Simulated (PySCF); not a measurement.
```yaml
atoms:
  - { symbol: Re, position_ang: [0.0000, 0.0000, 0.0000] }
  - { symbol: C, position_ang: [1.1129, 1.1129, 1.1129] }
  - { symbol: C, position_ang: [1.8289, 1.8289, 1.8289] }
  - { symbol: H, position_ang: [2.4531, 2.4531, 2.4531] }
  - { symbol: C, position_ang: [-1.1129, -1.1129, 1.1129] }
  - { symbol: C, position_ang: [-1.8289, -1.8289, 1.8289] }
  - { symbol: H, position_ang: [-2.4531, -2.4531, 2.4531] }
  - { symbol: C, position_ang: [1.1129, -1.1129, -1.1129] }
  - { symbol: C, position_ang: [1.8289, -1.8289, -1.8289] }
  - { symbol: H, position_ang: [2.4531, -2.4531, -2.4531] }
  - { symbol: C, position_ang: [-1.1129, 1.1129, -1.1129] }
  - { symbol: C, position_ang: [-1.8289, 1.8289, -1.8289] }
  - { symbol: H, position_ang: [-2.4531, 2.4531, -2.4531] }
```

⟨S²⟩ = 2.09, above the pure value of 2.00; core potentials replace the inner electrons of Re.

Level of theory: UKS r2SCAN, Re def2-SVP with ECP60, C def2-SVP, H def2-SVP; non-relativistic Hamiltonian with scalar-relativistic core potentials where named; density fitting (PySCF).

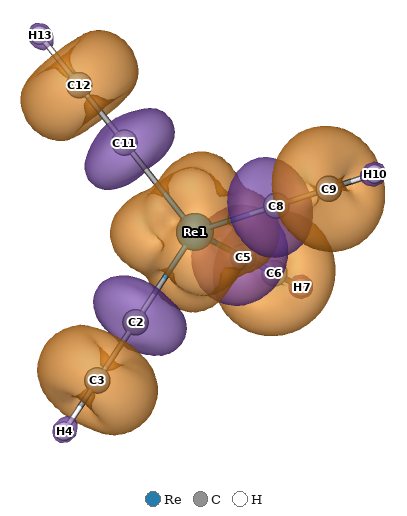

C$_{8}$H$_{4}$Re (charge +1, triplet). Isosurfaces of the spin density (α minus β) at +0.03 (orange) and −0.03 e/Å³ (purple), seen at a tilt.

Describe the spin distribution.

The unpaired spin (2 electrons) lies mostly on Re1 (about 0.9), C3 (about 0.3), C6 (about 0.3), C9 (about 0.3) and C12 (about 0.3), in electrons by Hirshfeld's partition, with opposite, polarisation-induced spin on C2 and C5.

Timing: the PySCF run behind this (13 atoms in its input) needed 2.9 min of wall time on 4 threads of Arm Neoverse V2. The host was shared with other jobs.
